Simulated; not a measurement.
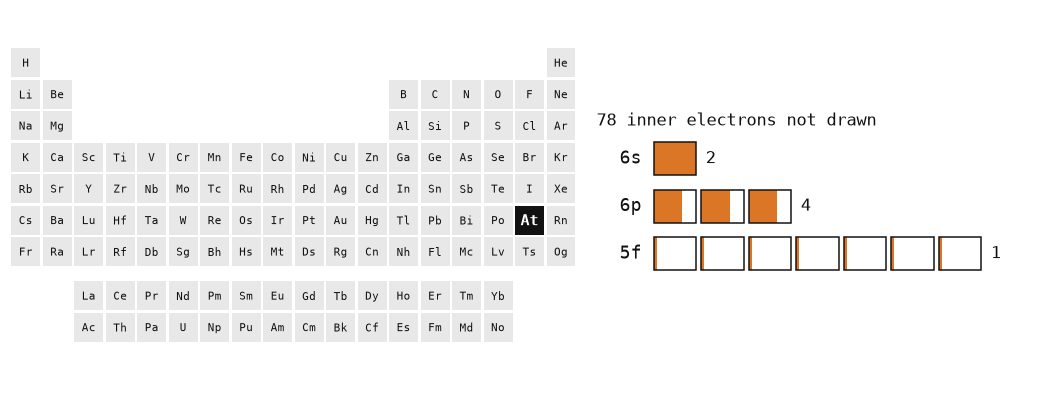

Left, the place of astatine in the periodic table; right, the outer shells as the input fills them: a box for each of the 2l + 1 orbitals, shaded by the share of the shell that is filled, with the electron count at the right.

# Run report: At, atomic calculation

- system: At, configuration [Hg] 6p4 5f1.
- method: Dirac Kohn-Sham, BLYP, spin-unpolarised, spherical densities, finite nucleus (a radial solver)

### Input file
```
Z 85
configuration [Hg] 6p4 5f1
relativity Dirac
functional b88,lyp
spin unpolarised
j_filling energy
nucleus finite rms 5.5391 fm
c 137.035999084
```

Energies in input and log are in hartree, lengths in bohr (the nuclear radius in fm).

### Output
```
1s1/2   1   2.0000       -3516.40242459
2s1/2   1   2.0000        -637.13727531
2p1/2   1   2.0000        -613.08423292
2p3/2   1   4.0000        -517.52167231
3s1/2   1   2.0000        -155.60117320
3p1/2   1   2.0000        -144.62504882
3p3/2   1   4.0000        -123.08382426
3d3/2   1   4.0000        -105.08134601
3d5/2   1   6.0000        -100.55067519
4s1/2   1   2.0000         -36.81034197
4p1/2   1   2.0000         -31.98001606
4p3/2   1   4.0000         -26.59940865
4d3/2   1   4.0000         -18.73733855
4d5/2   1   6.0000         -17.73395973
4f5/2   1   6.0000          -7.48765752
4f7/2   1   8.0000          -7.24896249
5s1/2   1   2.0000          -7.05935722
5p1/2   1   2.0000          -5.33044208
5p3/2   1   4.0000          -4.23239862
5d3/2   1   4.0000          -1.77091507
5d5/2   1   6.0000          -1.62683840
6s1/2   1   2.0000          -0.93607953
6p1/2   1   2.0000          -0.54202697
6p3/2   1   2.0000          -0.42044859
5f5/2   1   1.0000          -0.01219360
5f7/2   1   0.0000          -0.03525677
Etot -22920.398479007545
Ekin 27023.032138509177
Encl -58264.41944332604
Eh 8737.492551845338
Exc -416.50372603601767
err 0.0004505346575872298
it 170
```

### What the run reported

```
                   quantity                      value
                    outcome              not converged
               total energy        −22920.3985 hartree
             kinetic energy         27023.0321 hartree
    electron–nucleus energy        −58264.4194 hartree
             Hartree energy          8737.4926 hartree
exchange–correlation energy        −416.503726 hartree
             SCF iterations                        170
                   hardware  1 CPU thread, shared host
                  wall time                      1.7 s
```

### Diagnosis

The run did not meet its convergence test in 170 iterations, so its last values are not results. This is an excited configuration.
